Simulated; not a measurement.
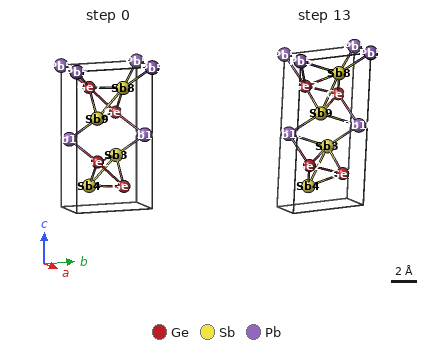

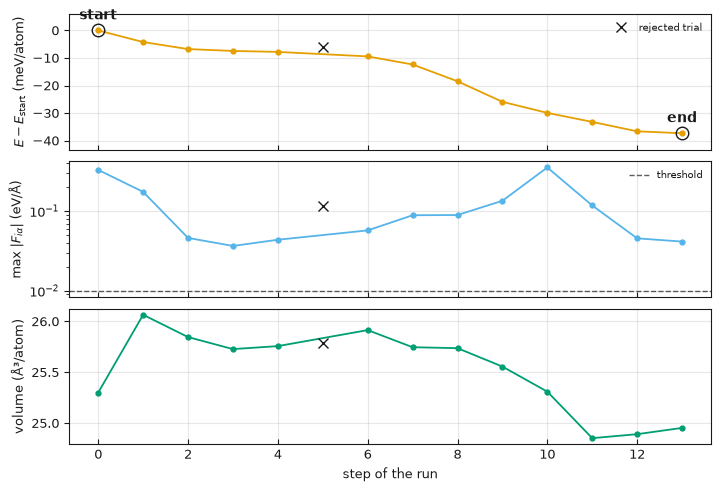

First and last geometry of a relaxation of crystalline Ge₂Sb₂Pb (built on the K2Te2Pd-71 type type), with the history of the run. A ball-and-stick model of the cell of the calculation, reduced to other axes, seen slightly off an axis. Lengths and directions refer to the drawn axes.

Case: shaken.

These are results of DFT, PBEsol, plane waves, PAW, not measurements.

The input:
```yaml
crystal:
  lattice:
    - [-3.7131095292, 8.4656557352, 7.9812345438]
    - [1.8707093715, -4.2595169668, 4.0258396449]
    - [1.8473954909, 4.2555486964, -4.0192585702]
  atoms:
    - { symbol: Ge, position: [0.1517375294, 0.8130154199, 0.5089504906] }
    - { symbol: Ge, position: [0.3461848337, 0.2010809619, 0.5057833901] }
    - { symbol: Sb, position: [0.3492341347, 0.5022928261, 0.1984223199] }
    - { symbol: Sb, position: [0.154706029, 0.5047081154, 0.805513041] }
    - { symbol: Pb, position: [-0.0038619693, -0.0145976594, -0.0114180506] }
    - { symbol: Ge, position: [0.6517031153, 0.7964272737, 0.4883147213] }
    - { symbol: Ge, position: [0.8490137049, 0.1949628711, 0.4941807353] }
    - { symbol: Sb, position: [0.8466147788, 0.5015195358, 0.1877811121] }
    - { symbol: Sb, position: [0.6523109421, 0.50779255, 0.8101773912] }
    - { symbol: Pb, position: [0.4995553502, 0.0037949128, 0.0085857982] }
kpoints:
  mp_grid: { grid: [6, 6, 6] }
hamiltonian:
  xc: pbesol
scf:
  occupations: { method: fermi_dirac, width: 0.05 }
relax:
  f_tol: 0.01
  cell: {}
  max_steps: 120
```

Run as
```bash
dft run input.yaml --threads 2 --pin off --max-ram 2211MiB --backend cpu --events-out ev --progress --plain --runs-dir out
```

> What do the curves and the structures tell?

The run was cut off at its time limit before the relaxation converged, so the last structure is only a point on the way. After 12 accepted moves (13 points after the start) the energy has fallen by 37.3 meV per atom. Largest force component: 0.33 eV/Å at the start, 0.042 eV/Å at the end. Pressure: 0.70 GPa at the start and 0.24 GPa at the end. The line search rejected the trial step at point 5 of the run, counted from 0. Ge6 moves most relative to the cell: 0.84 Å along [−1 3 2]. Largest moves by element: Ge 0.84 Å, Sb 0.43 Å, Pb 0.05 Å. The volume changes by −1.4 %, with a 3.718 → 3.774 Å (+1.5 %), b 6.138 → 5.719 Å (−6.8 %), c 11.636 → 12.499 Å (+7.4 %), α 86.9° → 80.3°, γ 72.6° → 70.1°. Among the contacts that change: Sb9–Pb10 4.388 → 3.474 Å, Sb4–Pb5 4.412 → 3.513 Å, Sb3–Pb10 4.318 → 3.518 Å, Pb5–Sb8 4.271 → 3.481 Å. Bond angles that change, for instance: Pb5–Ge7–Sb8 144.8° → 106.9°, Sb9–Ge6–Pb10 144.5° → 106.8°, Sb9–Ge6–Pb10 144.5° → 107.5°. The space group stays P1 (No. 1).

The PBEsol relaxation behind this (10 atoms in its input) was stopped at its time limit after 25 min of wall time on 2 threads of Arm Neoverse V2, with a peak memory of 2 GiB. The host was shared, and the program was a development build.
